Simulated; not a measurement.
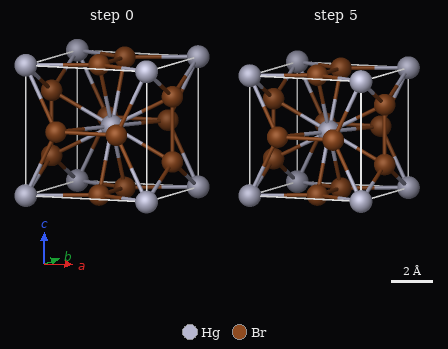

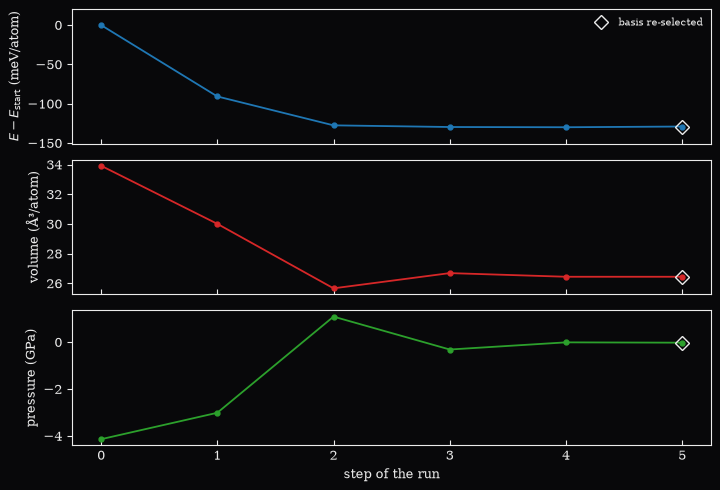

First and last geometry of a relaxation of crystalline HgBr₃ (built on the A15_223 type), with the history of the run. The picture is a ball-and-stick view of the cell of the calculation, seen slightly off an axis.

The calculation used DFT PBE, scalar-relativistic, plane waves, PAW; settings changed.

Input file:
```yaml
crystal:
  lattice:
    - [6.4743695893, 0.0, 0.0]
    - [0.0, 6.4743695893, 0.0]
    - [0.0, 0.0, 6.4743695893]
  atoms:
    - { symbol: Hg, position: [0.0, 0.0, 0.0] }
    - { symbol: Hg, position: [0.5, 0.5, 0.5] }
    - { symbol: Br, position: [0.0, 0.5, 0.25] }
    - { symbol: Br, position: [0.0, 0.5, 0.75] }
    - { symbol: Br, position: [0.25, 0.0, 0.5] }
    - { symbol: Br, position: [0.75, 0.0, 0.5] }
    - { symbol: Br, position: [0.5, 0.75, 0.0] }
    - { symbol: Br, position: [0.5, 0.25, 0.0] }
basis:
  ecutwfc: 420
kpoints:
  mp_grid: { grid: [6, 6, 6] }
hamiltonian:
  xc: pbe
scf:
  occupations: { method: gaussian, width: 0.1 }
  lower_state_search: standard
output:
  forces: true
  eigenvalues: true
  stress: true
relax:
  adjacent_minimum: "off"
  f_tol: 0.01
  max_steps: 80
  cell: { stress_tol: 0.05 }
```

Launched with:
```bash
dft run input.yaml --threads 1 --pin off --max-ram 2560MiB --backend cpu --events-out ev --progress --plain --runs-dir out
```

> Did the run converge, and what did it change?

It converged. The atoms keep their places relative to the cell (all moves are under 0.005 Å). The drawn cell changes as follows: a = b = c 6.474 → 5.959 Å (−8.0 %); the volume changes by −22.0 %. Near-neighbour distances that change, for instance: Hg1–Br3 3.619 → 3.331 Å, Br3–Br4 3.237 → 2.979 Å. The space group stays Pm-3n (No. 223). Over 4 accepted moves (5 points after the start) the energy falls by 129 meV per atom. All forces vanish by symmetry, so only the cell relaxes. Pressure: −4.13 GPa at the start and −0.02 GPa at the end. At 1 point the geometry stayed and the basis and grid were re-selected for the new cell (energy shift of 0.9 meV per atom at most each time). The run took 73 s on 1 thread of Arm Neoverse V2 (shared host), peak memory 0.55 GiB.
